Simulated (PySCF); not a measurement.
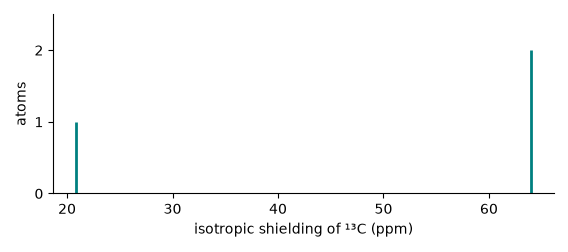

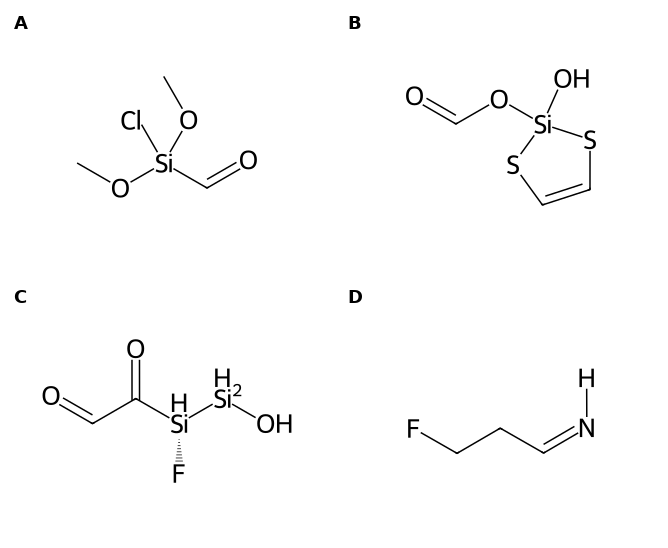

The sticks are computed shieldings of one of the molecules, for one fixed geometry (GFN2-xTB) with near-equal lines merged to their mean. Low shielding means a high chemical shift. Method: GIAO PBE0/pcSseg-1 NMR shielding, non-relativistic, gas phase (PySCF 2.14.0).

Match the spectrum to a structure.

Answer. B, `O=CO[Si]1(O)SC=CS1`. Its 3 C atoms give lines at 20.8, 64.0 (2 atoms) ppm.

The geometry is semi-empirical. Around Si such bond lengths and angles can be off by a tenth of an ångström or more and by several degrees, and values that hang on the shape move with them.

Run times: 4 timed runs behind this (PBE0/pcSseg-1 NMR shielding; inputs of 11 to 15 atoms) needed 19 to 73 s of wall time each, on one thread of Arm Neoverse N1. The hosts were shared with other jobs, which can slow a run.
